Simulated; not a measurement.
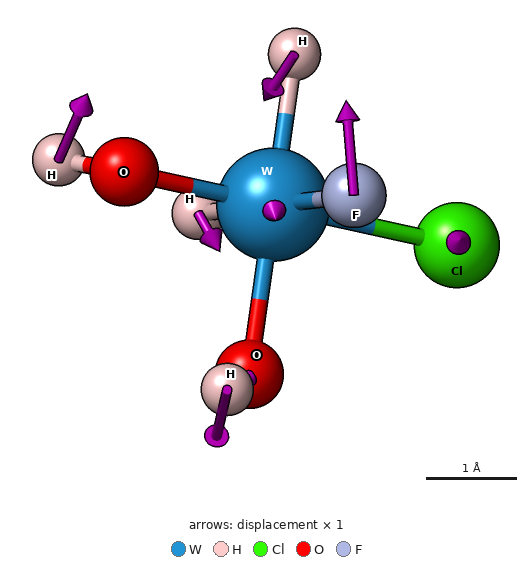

This is a relaxation of WH$_{4}$O$_{2}$ClF. The starting structure is drawn; purple arrows show the displacements, at their true length. The two geometries are superimposed by the best rigid fit.

The picture is a ball-and-stick view, seen from a free direction.

The run prepares the start of a later molecular dynamics calculation, from a guessed geometry.

The calculation used an electronic-structure code, RKS PBE/def2-SVP. (no spin polarisation; force threshold 0.02 eV/Å; at most 40 steps)

What happened in the run?

Over 29 accepted moves (30 points after the start) the energy falls by 217.4 kJ/mol. Largest force component: 2 eV/Å at the start, 0.0057 eV/Å at the end. The line search rejected the trial step at point 17 of the run, counted from 0. The atom that moves furthest after the best rigid fit is an H atom (1.53 Å). Largest moves by element: H 1.53 Å, F 1.09 Å, Cl 0.47 Å, W 0.37 Å, O 0.25 Å. Some distances before and after: Cl–W 2.390 → 2.309 Å, F–W 1.850 → 1.931 Å, O–W 1.940 → 1.878 Å, O–W 1.940 → 1.903 Å. Bond angles that change, for instance: O–W–F 90.0° → 135.5°, O–W–H 180.0° → 143.0°, H–W–F 180.0° → 146.5°. The run took 91 s on 2 threads of Intel(R) Xeon(R) Platinum 8259CL CPU @ 2.50GHz (Skylake/Cascade Lake), on a shared host, peak memory 0.18 GiB.
